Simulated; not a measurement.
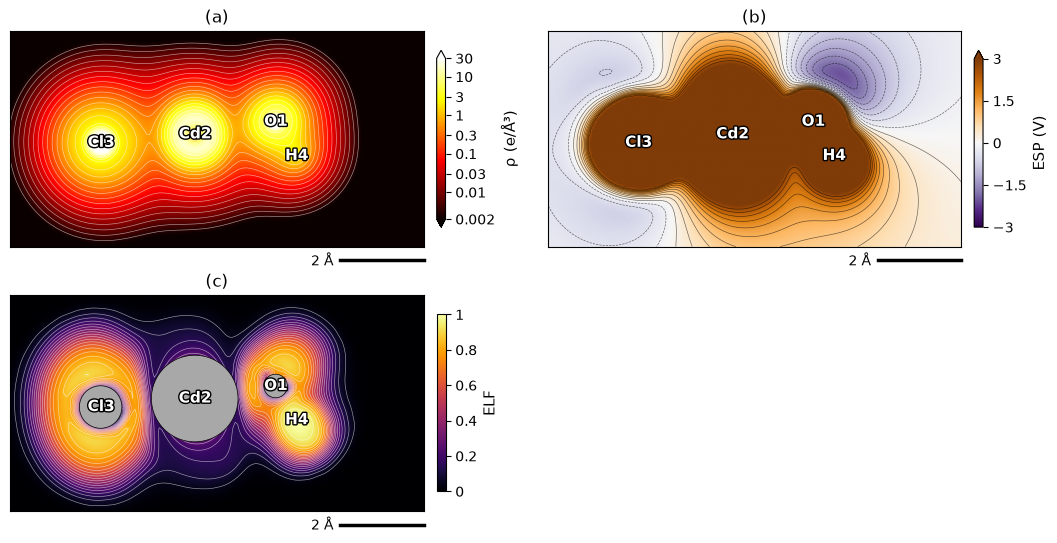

The picture shows: CdClHO. (a) electron density; (b) electrostatic potential; (c) ELF on the molecular plane. Grey discs cover the atomic cores in the ELF map.

Geometry: PBE0-D4/def2-TZVP; core potentials replace the inner electrons of Cd.

The calculation used RKS PBE0-D4/def2-TZVPP.

Input

```
crystal:
  periodic: [false, false, false]
  atoms:
    - {symbol: O, position_ang: [-0.942667, 0.761850, -0.794890]}
    - {symbol: Cd, position_ang: [0.513684, -0.131874, 0.165509]}
    - {symbol: Cl, position_ang: [2.287012, -1.071375, 1.210380]}
    - {symbol: H, position_ang: [-1.802528, 0.381098, -0.601200]}
basis:
  gaussian: {orbitals: def2-TZVPP}
hamiltonian: {xc: pbe0, dispersion: d4}
output: {orbitals: {seedname: orbitals}}
```

Command:

```sh
dft run in.yaml --threads 2 --pin off --events-out ev --progress --plain --max-ram 32768MiB --backend cpu
```

What do the fields say about this system?

Answer. The plane passes through O, Cd, Cl and H nuclei. Cd–O (1.96 Å): ρ at the midpoint is about 0.85 e/Å³; the ELF peaks at about 0.80 in the valence shell of O, 0.6 Å from its nucleus, and is about 0.20 at the midpoint. Cd–Cl (2.26 Å): ρ at the midpoint is about 0.65 e/Å³; the ELF peaks at about 0.80 in the valence shell of Cl, 0.8 Å from its nucleus, and is about 0.35 at the midpoint. O–H (0.96 Å): the density is about 3.8 e/Å³ at the midpoint; the ELF climbs to about 1 towards the hydrogen, as it does in any bond to H (a covalent bond by its length). The ELF also peaks beside Cl3 and O1, away from the bonds: lone-pair regions. Outside the dense part of the molecule the potential is most negative (−2.1 V) near O1.

Cost: a run of the PBE0-D4/def2-TZVPP single point behind this (4 atoms in its input) needed 1.9 s (wall time) on 2 threads (processor not recorded). The program was a development build.
